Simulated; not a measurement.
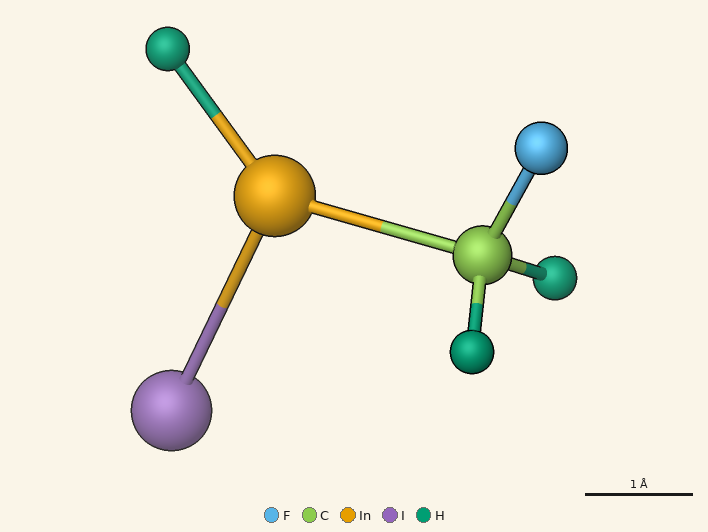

A ball-and-stick model of a molecule.

Question: Count the atoms of each element.

Answer: CH3FIIn, 7 atoms: 1 carbon, 3 hydrogen, 1 fluorine, 1 iodine and 1 indium.

Question: Give a SMILES string for it.

Answer: F[CH2][InH][I]

Question: How many atoms are distinct by symmetry?

Answer: 6: 1 F, 1 C, 1 In, 1 I, 2 H, 1 H.

Question: Name some functional groups or characteristic bonds that it holds.

Answer: Among them: C–F bond.

More results for the same structure follow; atom numbers are the same in all pictures, views and colours differ. The computed structure is the end point of a PBE0-D4/def2-TZVP optimisation.

**Geometry**

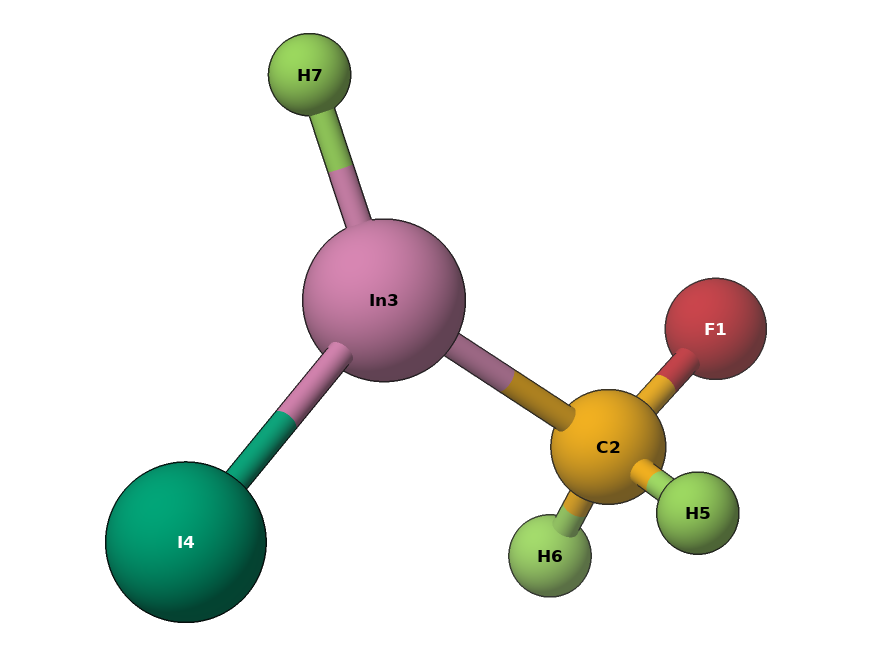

Numbered structure.

Question: How are the neighbours of atom 3 arranged?

Answer: In3 has 3 neighbours (C2 at 2.17, I4 at 2.68, H7 at 1.71 Å); the arrangement is trigonal planar.

Question: Describe the coordination of atom 2.

Answer: C2 has 4 neighbours (F1 at 1.38, In3 at 2.17, H5 at 1.09, H6 at 1.09 Å); the arrangement is tetrahedral.

Question: What is the dihedral angle F1–C2–In3–I4?

Answer: 180° in size, that is anti.

**Levels of theory compared**

Program: an electronic-structure code.

Compare HOMO energy (eV), dipole (D) at these levels: B3LYP-D4/def2-TZVPP; PBE-D4/def2-TZVPP; r2SCAN-D4/def2-TZVPP; ωB97M-V/def2-TZVPP.

```tsv
level	HOMO energy (eV)	dipole (D)
B3LYP-D4/def2-TZVPP	−7.07	1.06
PBE-D4/def2-TZVPP	−6.16	1.15
r2SCAN-D4/def2-TZVPP	−6.44	1.19
ωB97M-V/def2-TZVPP	−9.40	1.14
```

**Vibrations**

Harmonic vibrations computed with RKS PBE0-D4/def2-TZVP, core potentials on I, In at a stationary point of the same level.

Question: List the wavenumbers.

Answer: 15 modes: 47, 54, 187, 232, 351, 439, 544, 678, 1055, 1241, 1254, 1459, 1861, 3052, 3114 cm⁻¹.

**Charges**

The questions are on Mulliken charges. Level of theory: RKS B3LYP-D4/def2-TZVPP, core potentials on I, In.

List the Mulliken charges.

```csv
atom,value (e)
F1,−0.24
C2,−0.14
In3,0.60
I4,−0.34
H5,0.11
H6,0.11
H7,−0.10
```

Mulliken values depend strongly on the basis set and can even reverse the polarity of a bond.

Wall-clock times with 7 atoms in the input: PBE-D4/def2-TZVPP single point, 3.1 s; B3LYP-D4/def2-TZVPP single point, 6.5 s; r2SCAN-D4/def2-TZVPP single point, 6.5 s; wB97M-V/def2-TZVPP single point, 16 s; PBE0-D4/def2-TZVP relaxation, 98 s; PBE0-D4/def2-TZVP vibrational analysis, 2.6 min. They ran on 2 threads of Arm Neoverse V2. Launch command: `dft run in.yaml --threads 2 --pin off --events-out ev --progress --plain --max-ram 4352MiB`. The times give a sense of scale, and aren't a controlled comparison. The hosts were shared, and the program was a development build.
